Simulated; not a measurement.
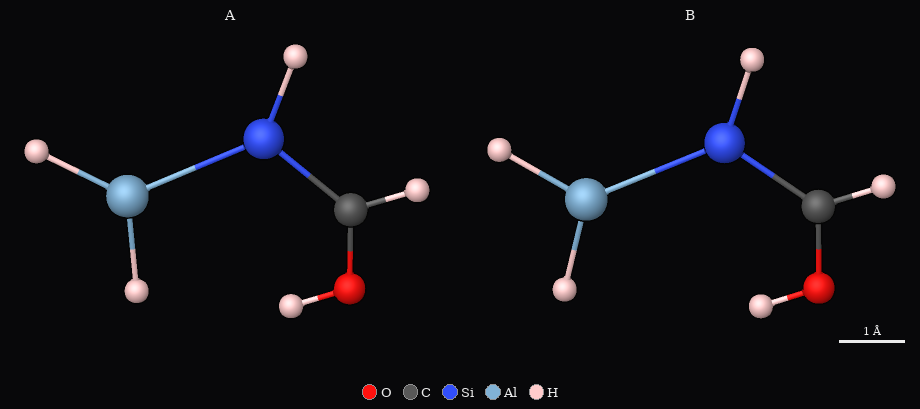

Two geometries of CH₅AlOSi, drawn at one scale. One is the start of a relaxation, the other its converged end. Style: ball-and-stick. Shown at a tilt.

These are results of RKS PBE0/def2-SVP, not measurements. Settings: no spin polarisation; force threshold 0.015 eV/Å; at most 40 steps.

### Which one is relaxed?

Structure A is the relaxed one. The run was meant to prepare an end point of a later path (torsion) calculation, from a guessed geometry; whether the relaxed structure still is that end point isn't judged here. Over 13 geometry steps the energy falls by 17.7 kJ/mol. The largest force component goes from 1.8 to 0.0082 eV/Å. The atom that moves furthest after the best rigid fit is an H atom (0.50 Å). By element the largest moves are H 0.50 Å, O 0.15 Å, C 0.13 Å, Si 0.07 Å, Al 0.06 Å. Near-neighbour distances that change, for instance: C–O 1.376 → 1.331 Å, Al–H 1.568 → 1.603 Å, Al–Si 2.388 → 2.362 Å, C–H 1.081 → 1.100 Å. Bond angles that change, for instance: Si–Al–H 127.8° → 110.8°, H–Al–H 107.7° → 121.6°, C–Si–Al 119.5° → 113.7°. Cost: 55 s on 1 thread of Arm Neoverse V2, on a shared host, peak memory 0.18 GiB.
